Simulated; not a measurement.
# The 1T-SbSI bilayer (AA) between two gates, part 4 of 4

How does the 1T-SbSI bilayer (AA) take up charge from its gate?

Plane-wave DFT, PBE-D3(BJ), built-in PAW (the session's first sound run).

So far. Step 9 (Gated layer, added electrons -6×10¹³ per cm²): Against the uncharged case this takes -2.45 V.

## Step 12: Relaxing the charged layer, added electrons 6×10¹³ per cm²

The input, input.yaml:

```yaml
crystal:
  lattice:
    - [4.0236632984, 0.0, 0.0]
    - [-2.0118316492, 3.4845946327, 0.0]
    - [0.0, 0.0, 48.8460437879]
  atoms:
    - { symbol: I, position: [0.6666666667, 0.3333333333, 0.3981898736] }
    - { symbol: Sb, position: [0.0, 0.0, 0.4421135559] }
    - { symbol: S, position: [0.3333333333, 0.6666666667, 0.4693574387] }
    - { symbol: I, position: [0.6666666667, 0.3333333333, 0.5306665447] }
    - { symbol: Sb, position: [0.0, 0.0, 0.5745723663] }
    - { symbol: S, position: [0.3333333333, 0.6666666667, 0.6018101264] }
  periodic: [true, true, false]
  symmetry: { detect: true }
total_charge: -0.084126
kpoints:
  mp_grid: { grid: [18, 18, 1] }
hamiltonian:
  xc: pbe
  dispersion: d3bj
scf:
  occupations: { method: fermi_dirac, width: 0.05 }
  convergence: { dr2_threshold: 1.0e-09 }
relax:
  f_tol: 0.003
  max_steps: 50
  constraints: [{ site: 3, fix: z }]
external_charges:
  - { charge: 0, barrier: 10, axis: 3, height: 31.896, sigma: 0.25 }
  - { charge: 0.042063, axis: 3, height: 33.396, sigma: 0.33 }
  - { charge: 0, barrier: 10, axis: 3, height: 16.95, sigma: 0.25 }
  - { charge: 0.042063, axis: 3, height: 15.45, sigma: 0.33 }
output:
  write_potential: true
  write_density: true
  volumetric_format: npy
```

On the command line:

```console
$ dft run input.yaml --threads 4 --pin off --max-ram 12288MiB --backend cpu --events-out ev --progress --plain --runs-dir out
```

Numbers of over 12 decimals in the logs are rounded to 6 here.

The program printed:

```text
[...]
Crystal: 6 atoms, lattice volume = 684.862 Å³
Basis set: ecut = 420 eV, 13447 PW (Γ), exchange–correlation on 54×54×720 points (8 copies of the dense FFT grid, shifted against one another)
Bands: 46, of which v1, the nominal top of the filled ones, is band 38 counted from 1 (37 counted from 0)
Symmetry: 6 space group operations
[...]
k-points: 37 of 324 (time reversal used)
[...]
SCF iter   1: F=—  HF=-29803.383141 eV  |F-HF|=—  |Δ(HF+E_count)|=         —  Δρ=1.54e-2  dr2=4.19e0  ethr=3.10e-3  ⟨swp⟩=21.6  Hψ=12898  notcnv=0
[...]
SCF iter  14: F=-29802.447918 eV  HF=-29802.447918 eV  |F-HF|=1.56e-9  |Δ(HF+E_count)|=   1.58e-9  Δρ=9.12e-8  dr2=1.48e-10  ethr=1.31e-12  ⟨swp⟩=9.8  Hψ=11799  notcnv=0
SCF 1 converged in 14 iterations: F = -29802.447918 eV  dr2 = 1.48e-10
[...]
relax step   1: F+E_penalty+E_count = -29802.44791778 eV  Δ(F+E_penalty+E_count) = +0.000e0 eV  max|allowed force component| = 1.765e-1 eV/Å  Δτ_max = 0.0000 Å  (14 SCF iters, accepted)
[...]
SCF iter  11: F=-29802.463617 eV  HF=-29802.463617 eV  |F-HF|=7.67e-9  |Δ(HF+E_count)|=   2.86e-8  Δρ=2.99e-7  dr2=6.95e-10  ethr=1.31e-12  ⟨swp⟩=10.5  Hψ=15135  notcnv=0
SCF 2 converged in 11 iterations: F = -29802.463617 eV  dr2 = 6.95e-10
relax step   2: F+E_penalty+E_count = -29802.46361743 eV  Δ(F+E_penalty+E_count) = -1.570e-2 eV  max|allowed force component| = 3.217e-1 eV/Å  Δτ_max = 0.1927 Å  (11 SCF iters, accepted)
SCF iter   1: F=—  HF=-29802.474681 eV  |F-HF|=—  |Δ(HF+E_count)|=         —  Δρ=5.17e-4  dr2=4.86e-3  ethr=3.79e-5  ⟨swp⟩=4.9  Hψ=4106  notcnv=0  defer=48
[...]
SCF iter  10: F=-29802.473965 eV  HF=-29802.473965 eV  |F-HF|=2.45e-9  |Δ(HF+E_count)|=   7.18e-9  Δρ=1.13e-7  dr2=1.75e-10  ethr=1.31e-12  ⟨swp⟩=12.9  Hψ=13269  notcnv=0
SCF 3 converged in 10 iterations: F = -29802.473965 eV  dr2 = 1.75e-10
relax step   3: F+E_penalty+E_count = -29802.47396518 eV  Δ(F+E_penalty+E_count) = -1.035e-2 eV  max|allowed force component| = 1.133e-1 eV/Å  Δτ_max = 0.0444 Å  (10 SCF iters, accepted)
[...]
relax step   4: F+E_penalty+E_count = -29802.47610493 eV  Δ(F+E_penalty+E_count) = -2.140e-3 eV  max|allowed force component| = 1.186e-2 eV/Å  Δτ_max = 0.0538 Å  (10 SCF iters, accepted)
SCF iter   1: F=—  HF=-29802.476161 eV  |F-HF|=—  |Δ(HF+E_count)|=         —  Δρ=1.03e-4  dr2=1.63e-4  ethr=1.33e-6  ⟨swp⟩=3.8  Hψ=4199  notcnv=0  defer=46
[...]
SCF iter   9: F=-29802.476138 eV  HF=-29802.476138 eV  |F-HF|=1.17e-9  |Δ(HF+E_count)|=   5.99e-9  Δρ=1.35e-7  dr2=6.53e-10  ethr=1.31e-12  ⟨swp⟩=11.3  Hψ=14234  notcnv=0
SCF 5 converged in 9 iterations: F = -29802.476138 eV  dr2 = 6.53e-10
relax step   5: F+E_penalty+E_count = -29802.47613842 eV  Δ(F+E_penalty+E_count) = -3.349e-5 eV  max|allowed force component| = 1.915e-3 eV/Å  Δτ_max = 0.0074 Å  (9 SCF iters, accepted)
[...]
SCF converged after 9 iterations
Free energy (F): -29802.476138 eV
[...]
Internal energy: -29802.467177 eV  (E = F + TS)
E sigma→0 (E₀):  -29802.471658 eV
Entropy (-TS):   -0.008961 eV (-1.494 meV/atom)
Fermi energy:    -2.279393 eV
[...]
--- Forces (eV/Å), atoms and charges each counted from 1 ---
  atom   1  I      0.00000000     0.00000000    -0.00079966
  atom   2  Sb     0.00000000     0.00000000     0.00191471
  atom   3  S     -0.00000000    -0.00000000    -0.00091527
  atom   4  I      0.00000000     0.00000000     0.01216336
  atom   5  Sb     0.00000000     0.00000000     0.00020746
  atom   6  S      0.00000000    -0.00000000    -0.00066297
  external charge   1     0.00000000     0.00000000     0.11357283
  external charge   2     0.00000000     0.00000000    -0.01141290
  external charge   3     0.00000000     0.00000000    -0.12548078
  external charge   4     0.00000000     0.00000000     0.01141220
  max |Σ_I F_I| component, the external charges' with the atoms': 1.03e-6 eV/Å
--- Band table (eV; the first three rows and the last of 37) ---
  k-point 0: bands = [... 34 lower, -4.6289, -4.5512, -4.5512, -4.2089, -2.3967, -2.1004, -1.7388, -1.7388, ... 4 higher]
  k-point 1: bands = [... 34 lower, -4.6419, -4.5605, -4.4904, -4.0810, -2.3102, -2.1057, -1.6841, -1.6368, ... 4 higher]
  k-point 2: bands = [... 34 lower, -4.6880, -4.5884, -4.1850, -3.9662, -2.2426, -2.0437, -1.5346, -1.5276, ... 4 higher]
  k-point 36: bands = [... 34 lower, -5.3995, -5.3476, -4.6941, -4.1274, -1.0459, -0.9610, -0.3982, -0.3830, ... 4 higher]
--- Relaxed structure (5 steps of the walk, 5 accepted, 0 SCFs on fresh bases) ---
  F+E_penalty+E_count = -29802.47613842 eV   max|allowed force component| = 1.915e-3 eV/Å
  cell:  # Å, volume = 684.8623 Å³
    - [4.023663, 0.0, 0.0]
    - [-2.011832, 3.484595, 0.0]
    - [0.0, 0.0, 48.8460437879]
  atoms:
    - { symbol: I, position: [0.666667, 0.333333, 0.402828] }
    - { symbol: Sb, position: [2.1656130594010267e-18, 0, 0.446484] }
    - { symbol: S, position: [0.333333, 0.666667, 0.473388] }
    - { symbol: I, position: [0.666667, 0.333333, 0.530667] }
    - { symbol: Sb, position: [-2.282355366132168e-18, 0, 0.573992] }
    - { symbol: S, position: [0.333333, 0.666667, 0.601112] }
```

Elapsed: 2.7 min, on 4 threads of Arm Neoverse V2, shared host; peak memory 1.6 GiB; 10 min of CPU time.

The steps of the relaxation:

```tsv
step	energy less that of the first step (eV)	largest force component (eV/Å)
1	0.0000	0.1765
2	-0.0157	0.3217
3	-0.0260	0.1133
4	-0.0282	0.0119
5	-0.0282	0.0019
```

Forces are held to the 6 operations that the run works with; a distortion that breaks them can't arise in this run.

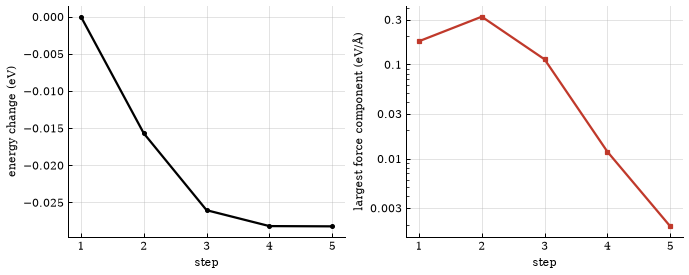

Energy and largest force along the relaxation.

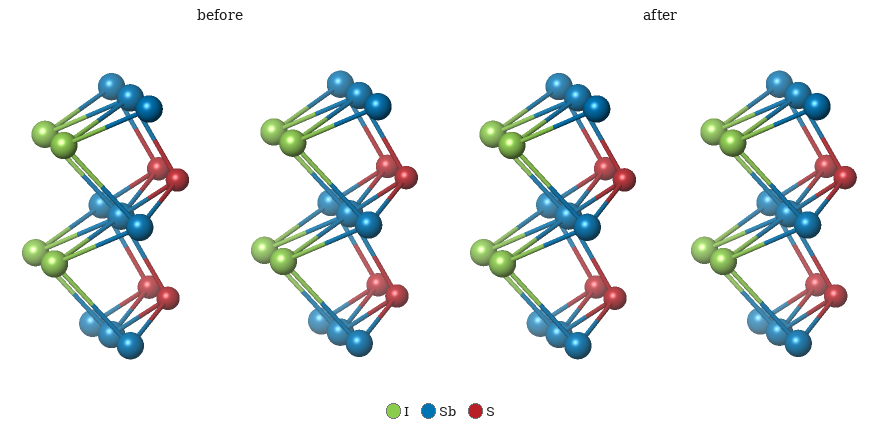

Before and after, at one scale.

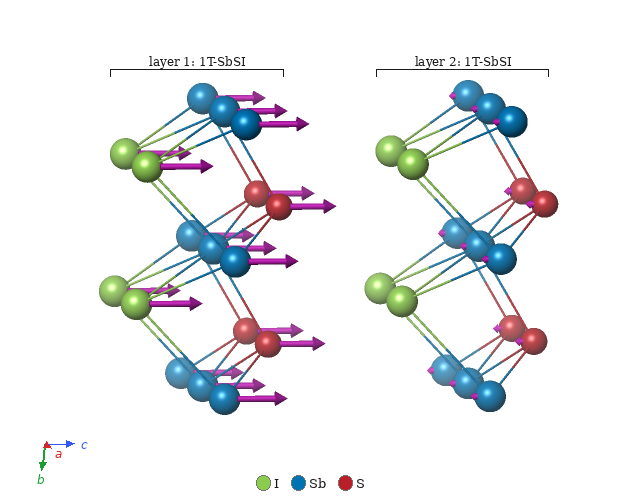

Displacements in the relaxation, exaggerated; the longest in the cell stands for 0.23 Å. 2×2×1 cells are drawn. Some periodic images of atoms are drawn too.

The atoms that moved most (Å):

```tsv
atom	dx	dy	dz	length
I1	0.000	0.000	0.227	0.227
Sb2	0.000	0.000	0.213	0.213
S3	0.000	0.000	0.197	0.197
S6	0.000	0.000	-0.034	0.034
Sb5	0.000	0.000	-0.028	0.028
```

The relaxed structure:

```xyz
6
Lattice="4.0237 0.0000 0.0000 -2.0118 3.4846 0.0000 0.0000 0.0000 48.8460" Properties=species:S:1:pos:R:3
I     2.0118    1.1615   19.6765
Sb    0.0000    0.0000   21.8090
S     0.0000    2.3231   23.1231
I     2.0118    1.1615   25.9210
Sb    0.0000    0.0000   28.0373
S     0.0000    2.3231   29.3619
```

This step gave:

| Quantity | Value |
| --- | --- |
| energy at zero smearing | -29802.4717 eV |
| potential beyond the upper barrier and gate, less the barrier, from the Fermi level | 2.532 eV |

The relaxation took 5 steps and lowered the energy by 0.028 eV; the largest force on the free atoms ends at 0.0019 eV/Å.

## Step 13: A changed input: scf.occupations.width = 0.1

A run with a changed input: it repeats the earlier run at 0.5 × 10¹³ added electrons per cm² with scf.occupations.width from 0.02585 to 0.1.

input.yaml, the sections that differ from step 12:

```yaml
total_charge: -0.00701
kpoints:
  mp_grid: { grid: [42, 42, 1] }
  band_path:
    path: [[0, 0, 0], [0.5, 0, 0], [0.33333333, 0.33333333, 0], [0, 0, 0]]
    npoints: 16
scf:
  occupations: { method: fermi_dirac, width: 0.1 }
  convergence: { dr2_threshold: 1.0e-10 }
output:
  forces: true
  eigenvalues: true
  write_potential: true
  write_density: true
  volumetric_format: npy
external_charges:
  - { charge: 0, barrier: 10, axis: 3, height: 31.896, sigma: 0.25 }
  - { charge: 0.003505, axis: 3, height: 33.396, sigma: 0.33 }
  - { charge: 0, barrier: 10, axis: 3, height: 16.95, sigma: 0.25 }
  - { charge: 0.003505, axis: 3, height: 15.45, sigma: 0.33 }
# crystal, hamiltonian: as in step 12
# relax: removed
```

The program printed:

```text
[...]
Crystal: 6 atoms, lattice volume = 684.862 Å³
Basis set: ecut = 420 eV, 13447 PW (Γ), exchange–correlation on 54×54×720 points (8 copies of the dense FFT grid, shifted against one another)
Bands: 46, of which v1, the nominal top of the filled ones, is band 38 counted from 1 (37 counted from 0)
Symmetry: 6 space group operations
[...]
k-points: 169 of 1764 (time reversal used)
[...]
SCF iter   1: F=—  HF=-29803.160605 eV  |F-HF|=—  |Δ(HF+E_count)|=         —  Δρ=1.56e-2  dr2=4.28e0  ethr=3.10e-3  ⟨swp⟩=20.4  Hψ=57530  notcnv=0
[...]
SCF iter  17: F=-29802.208083 eV  HF=-29802.208083 eV  |F-HF|=8.77e-10  |Δ(HF+E_count)|=   1.94e-9  Δρ=5.32e-8  dr2=9.05e-11  ethr=1.00e-12  ⟨swp⟩=9.2  Hψ=48061  notcnv=0
SCF 1 converged in 17 iterations: F = -29802.208083 eV  dr2 = 9.05e-11
[...]
SCF converged after 17 iterations
Free energy (F): -29802.208083 eV
[...]
Internal energy: -29802.204314 eV  (E = F + TS)
E sigma→0 (E₀):  -29802.206198 eV
Entropy (-TS):   -0.003769 eV (-0.628 meV/atom)
Fermi energy:    -4.178542 eV
[...]
--- Forces (eV/Å), atoms and charges each counted from 1 ---
  atom   1  I      0.00000000     0.00000000     0.20181077
  atom   2  Sb    -0.00000000     0.00000000     0.01699277
  atom   3  S      0.00000000    -0.00000000    -0.00705248
  atom   4  I     -0.00000000     0.00000000     0.00843016
  atom   5  Sb     0.00000000     0.00000000    -0.02673212
  atom   6  S     -0.00000000    -0.00000000    -0.08766491
  external charge   1     0.00000000     0.00000000     0.10955579
  external charge   2     0.00000000     0.00000000    -0.00007900
  external charge   3     0.00000000     0.00000000    -0.21534127
  external charge   4     0.00000000     0.00000000     0.00007873
  max |Σ_I F_I| component, the external charges' with the atoms': 1.56e-6 eV/Å
--- Band table (eV; the first three rows and the last of 169) ---
  k-point 0: bands = [... 34 lower, -6.1524, -5.9083, -5.9083, -5.7665, -3.9532, -3.5508, -3.2913, -3.2913, ... 4 higher]
  k-point 1: bands = [... 34 lower, -6.1481, -5.9207, -5.9104, -5.7340, -3.9316, -3.5520, -3.2812, -3.2723, ... 4 higher]
  k-point 2: bands = [... 34 lower, -6.1622, -5.9167, -5.9072, -5.6612, -3.8800, -3.5470, -3.2514, -3.2321, ... 4 higher]
  k-point 168: bands = [... 34 lower, -6.9093, -6.8731, -6.1746, -5.6703, -2.5776, -2.4914, -1.9508, -1.9361, ... 4 higher]
```

Wall time 4.7 min (4 threads); peak memory 3.5 GiB.

Numbers from this step:

| Property | Result |
| --- | --- |
| energy at zero smearing | -29802.2062 eV |
| potential beyond the upper barrier and gate, less the barrier, from the Fermi level | 4.578 eV |

Electronic bands along the path, in eV, zero at the Fermi level:

```tsv
point	band 35	band 36	band 37	band 38	band 39	band 40	band 41	band 42
Γ	-1.97	-1.73	-1.73	-1.59	0.23	0.63	0.89	0.89
M	-2.54	-2.48	-2.23	-1.94	0.57	1.05	1.92	1.93
K	-2.73	-2.69	-2.00	-1.49	1.60	1.69	2.23	2.24
Γ	-1.97	-1.73	-1.73	-1.59	0.23	0.63	0.89	0.89
```

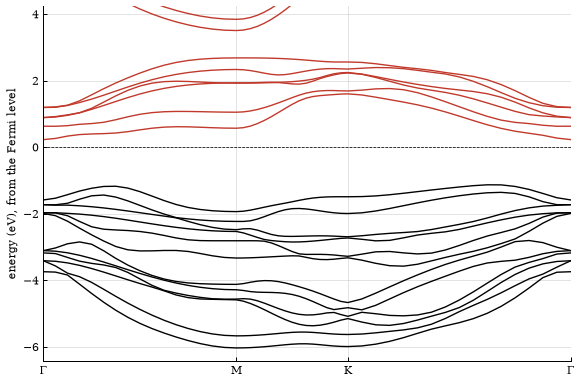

Electronic bands along the path; lines of filled and empty bands in two colours.

Force by atom:

```tsv
atom	x (eV/Å)	y (eV/Å)	z (eV/Å)	size
I1	0.000	0.000	0.202	0.202
Sb2	0.000	0.000	0.017	0.017
S3	0.000	0.000	-0.007	0.007
I4	0.000	0.000	0.008	0.008
Sb5	0.000	0.000	-0.027	0.027
S6	0.000	0.000	-0.088	0.088
```

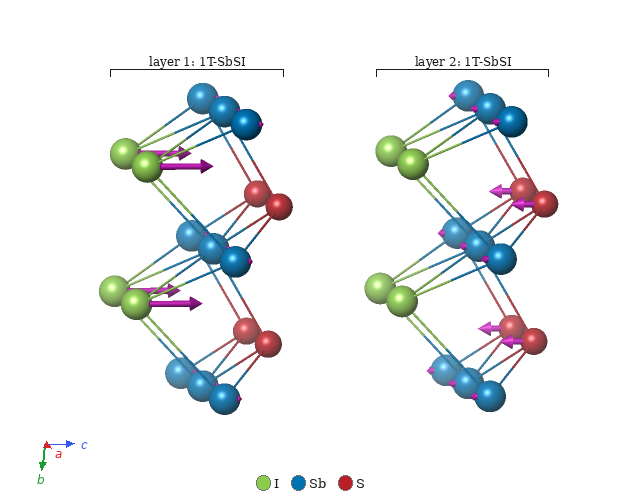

Force as arrows, the longest 0.202 eV/Å. 2×2×1 cells are drawn. Some periodic images of atoms are drawn too.

```tsv
quantity	this run	earlier run	difference
potential beyond the upper barrier and gate, less the barrier, from the Fermi level (eV)	4.578	4.323	0.25
```

It moves by +0.254 eV.

## Step 14: Varying the input

This step: plane-wave DFT, PBE-D3(BJ), built-in PAW, but for the change named below.

Another changed input: it repeats the earlier run at 0.5 × 10¹³ added electrons per cm² with hamiltonian.xc from pbe to r2scan and scf.mixing.preconditioner to none.

input.yaml, as its differences from that of step 13:

```diff
@@ -21,7 +21,8 @@
 hamiltonian:
-  xc: pbe
+  xc: r2scan
   dispersion: d3bj
 scf:
-  occupations: { method: fermi_dirac, width: 0.1 }
+  occupations: { method: fermi_dirac, width: 0.02585 }
   convergence: { dr2_threshold: 1.0e-10 }
+  mixing: { preconditioner: none }
 output:
```

The program printed:

```text
Warning: the engine holds no damping parameters fitted to this dispersion correction and functional, so the run takes those fitted to r2scan beside the three-body term, which d3bj leaves out (hamiltonian.dispersion, under Limitations)
[...]
Crystal: 6 atoms, lattice volume = 684.862 Å³
Basis set: ecut = 500 eV, 17501 PW (Γ), exchange–correlation on 120×120×1440 points (64 copies of the dense FFT grid, shifted against one another)
Bands: 46, of which v1, the nominal top of the filled ones, is band 38 counted from 1 (37 counted from 0)
Symmetry: 6 space group operations
[...]
k-points: 169 of 1764 (time reversal used)
[...]
SCF iter   1: F=—  HF=-29868.218361 eV  |F-HF|=—  |Δ(HF+E_count)|=         —  Δρ=2.25e-3  dr2=8.38e-2  dr2_τ=1.26e-2  ethr=1.77e-3  ⟨swp⟩=23.0  Hψ=64518  notcnv=0
[...]
SCF iter  13: F=-29868.244764 eV  HF=-29868.244764 eV  |F-HF|=2.87e-10  |Δ(HF+E_count)|=   1.21e-9  Δρ=6.99e-8  dr2=5.64e-11  dr2_τ=1.72e-12  ethr=1.00e-12  ⟨swp⟩=21.8  Hψ=70303  notcnv=0
SCF 1 converged in 13 iterations: F = -29868.244764 eV  dr2 = 5.64e-11
[...]
SCF converged after 13 iterations
Free energy (F): -29868.244764 eV
[...]
Internal energy: -29868.244157 eV  (E = F + TS)
E sigma→0 (E₀):  -29868.244461 eV
Entropy (-TS):   -0.000607 eV (-0.101 meV/atom)
Fermi energy:    -3.900441 eV
[...]
--- Forces (eV/Å), atoms and charges each counted from 1 ---
  atom   1  I      0.00000000     0.00000000     0.19841680
  atom   2  Sb     0.00000000     0.00000000     0.05138376
  atom   3  S      0.00000000    -0.00000000    -0.11824181
  atom   4  I      0.00000000     0.00000000     0.07533505
  atom   5  Sb     0.00000000     0.00000000     0.04608268
  atom   6  S     -0.00000000    -0.00000000    -0.15144661
  external charge   1     0.00000000     0.00000000     0.10302631
  external charge   2     0.00000000     0.00000000    -0.00007905
  external charge   3     0.00000000     0.00000000    -0.20457015
  external charge   4     0.00000000     0.00000000     0.00007883
  max |Σ_I F_I| component, the external charges' with the atoms': 1.42e-5 eV/Å
--- Band table (eV; the first three rows and the last of 169) ---
  k-point 0: bands = [... 34 lower, -6.4186, -6.2535, -6.2535, -5.9430, -3.8945, -3.5509, -3.3511, -3.3511, ... 4 higher]
  k-point 1: bands = [... 34 lower, -6.4119, -6.2557, -6.2480, -5.9157, -3.8790, -3.5599, -3.3405, -3.3231, ... 4 higher]
  k-point 2: bands = [... 34 lower, -6.4538, -6.2623, -6.1896, -5.8487, -3.8455, -3.5651, -3.3095, -3.2705, ... 4 higher]
  k-point 168: bands = [... 34 lower, -7.2747, -7.2334, -6.3839, -5.8988, -2.5360, -2.4490, -1.9201, -1.8996, ... 4 higher]
```

It took 7.9 min on 4 threads; peak memory 5.6 GiB.

This step gave:

- energy at zero smearing: -29868.2445 eV
- potential beyond the upper barrier and gate, less the barrier, from the Fermi level: 4.243 eV

The electronic bands at the labelled points (eV, zero at the Fermi level):

```tsv
point	band 35	band 36	band 37	band 38	band 39	band 40	band 41	band 42
Γ	-2.52	-2.35	-2.35	-2.04	0.01	0.35	0.55	0.55
M	-3.13	-2.99	-2.87	-2.48	0.30	0.75	1.65	1.69
K	-3.37	-3.33	-2.48	-2.00	1.36	1.45	1.98	2.00
Γ	-2.52	-2.35	-2.35	-2.04	0.01	0.35	0.55	0.55
```

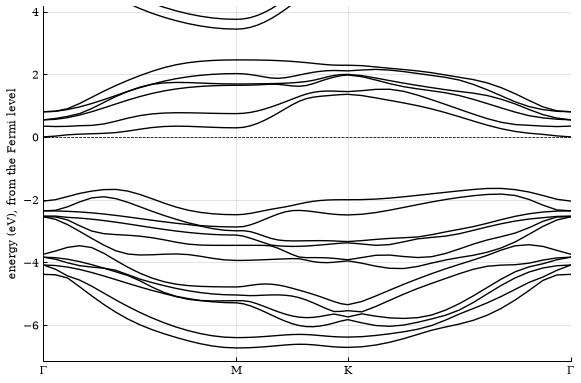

Electronic bands along the path.

Force by atom:

```tsv
atom	x (eV/Å)	y (eV/Å)	z (eV/Å)	size
I1	0.000	0.000	0.198	0.198
Sb2	0.000	0.000	0.051	0.051
S3	0.000	0.000	-0.118	0.118
I4	0.000	0.000	0.075	0.075
Sb5	0.000	0.000	0.046	0.046
S6	0.000	0.000	-0.151	0.151
```

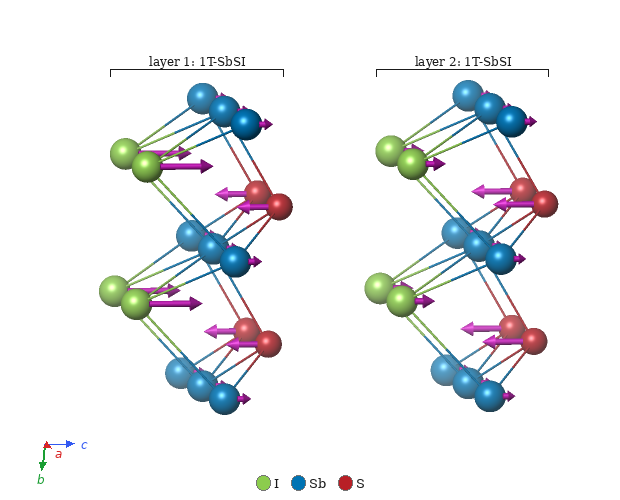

Force as arrows, the longest 0.198 eV/Å. 2×2×1 cells are drawn. Some periodic images of atoms are drawn too.

```tsv
quantity	this run	earlier run	difference
potential beyond the upper barrier and gate, less the barrier, from the Fermi level (eV)	4.243	4.323	-0.081
```

It moves by -0.0809 eV.

## Step 15: Results

```
gap with uncharged gates                    : 1.32 eV
gate voltage at 6×10¹³ holes per cm²        : -2.45 V
gate voltage at 6×10¹³ electrons per cm²    : +2.51 V
total capacitance near 4×10¹³ holes per cm² : 5.46 µF/cm²
```

What this shows: Putting 6×10¹³ holes per cm² on the layer takes -2.45 V on the gates; how far the Fermi level moves against the bands is taken for single layers without spin and with an even electron count alone. Between the first holes and the first electrons the voltage runs over 1.59 V: the drop across the plates for that charge, plus the way of the Fermi level through the region of the 1.32 eV gap. The zero of the voltage lies where the smearing puts the uncharged Fermi level. Plates 4 Å apart on both sides would give 4.43 µF/cm² in vacuum; the computed total runs from 1.00 to 5.46 µF/cm². A value over that of the plates means that the screening charge has its centre outside the outer atoms; a low density of states works the other way. Few carriers sample few k-points, so the slopes at the lowest densities depend on the mesh and on the temperature. The gates are charged sheets behind model barriers, not atoms. Spin-orbit coupling is left out, which matters for the bands of elements this heavy.

[Logs are printed without paths, hosts, clocks, repeated set-up lines and the standing remarks that a program may print on its own settings, such as how far it seeks lower states.]

[Hosts, paths, dates, database ids (printed as entryN), source tags and the programs' standing remarks are cut or masked in the printed files.]

[Maps of the electrostatic potential energy from the program leave out the sawtooth potential of an applied field or a dipole correction, so their vacuum need not be flat; planar profiles and work functions include it.]
